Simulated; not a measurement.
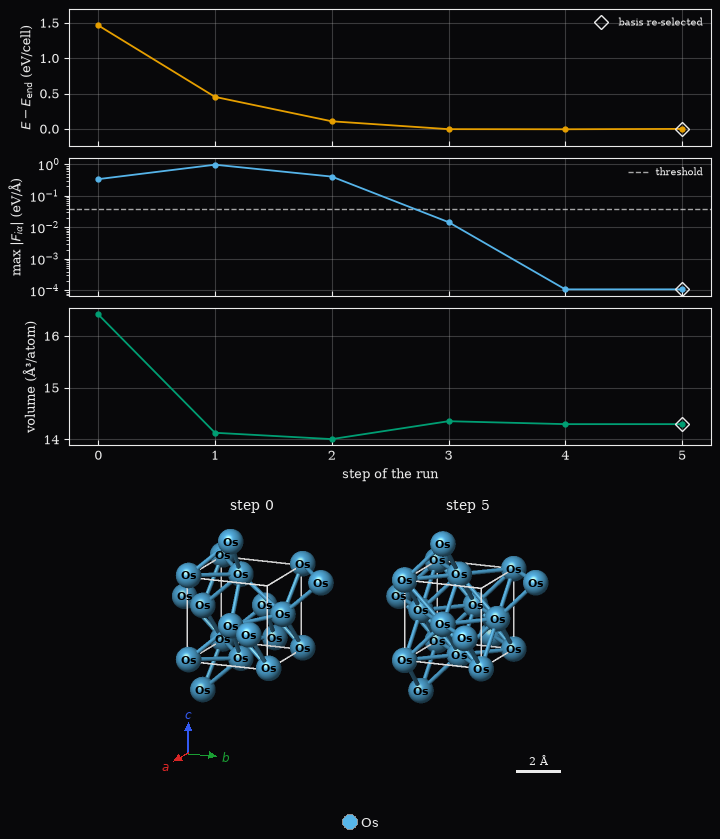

First and last geometry of a relaxation of crystalline Os (built on the N_198 type) (coarse preliminary run), with the history of the run. Style: ball-and-stick. Shown: the cell of the calculation, slightly off an axis.

Case: N type (P2_13, No. 198).

All numbers below come from DFT PBE, scalar-relativistic, plane waves, PAW.

The input:
```yaml
crystal:
  lattice:
    - [4.0342520788, 0.0, 0.0]
    - [0.0, 4.0342520788, 0.0]
    - [0.0, 0.0, 4.0342520788]
  atoms:
    - { symbol: Os, position: [0.03, 0.03, 0.03] }
    - { symbol: Os, position: [0.47, 0.97, 0.53] }
    - { symbol: Os, position: [0.53, 0.47, 0.97] }
    - { symbol: Os, position: [0.97, 0.53, 0.47] }
basis:
  ecutwfc: 420
kpoints:
  mp_grid: { grid: [4, 4, 4] }
hamiltonian:
  xc: pbe
scf:
  occupations: { method: gaussian, width: 0.1 }
  lower_state_search: "off"
output:
  forces: true
  stress: true
  eigenvalues: true
relax:
  adjacent_minimum: "off"
  f_tol: 0.04
  max_steps: 70
  cell: { stress_tol: 0.4 }
```

### Read the history and describe the run.

It converged. Over 4 accepted moves (5 points after the start) the energy falls by 1.464 eV per cell of the calculation. The largest force component goes from 0.34 to 0.00011 eV/Å. The pressure goes from −29.81 to 0.00 GPa. At 1 point the geometry stayed and the basis and grid were re-selected for the new cell (energy shift of 5.3 meV per cell of the calculation at most each time). The largest moves relative to the cell, 0.20 Å, are those of Os1, Os2, Os3 and Os4. Os2 goes along [1 1 −1]. Cell: a = b = c 4.034 → 3.853 Å (−4.5 %). Volume −12.9 %. Some distances before and after: Os1–Os2 3.038 → 2.724 Å, Os1–Os2 (another image) 2.698 → 2.724 Å. Among the angles between lasting bonds that change: Os2–Os1–Os3 68.5° → 60.0°, Os2–Os1–Os4 128.2° → 120.0°, Os2–Os1–Os2 96.8° → 90.0°. The space group (tolerance 0.01 Å) goes from P2_13 (No. 198) to Fm-3m (No. 225).

```tsv
step	E − E(0), meV/atom	largest force component, eV/Å	pressure, GPa	volume, Å³/atom	note
0	0.00	0.3424	-29.81	16.415	
1	-252.99	0.9828	11.63	14.129	
2	-339.27	0.4124	9.70	14.007	
3	-367.09	0.0148	-1.60	14.353	
4	-367.44	0.0001	-0.06	14.296	
5	-366.12	0.0001	0.00	14.296	same geometry, new basis
```

Limits of the set-up: the k-point mesh is coarse for a cell with partly filled bands.

Time and hardware: the PBE cell relaxation behind this (4 atoms in its input) took 13 s of wall time on one thread (processor not recorded). The program was a development build.
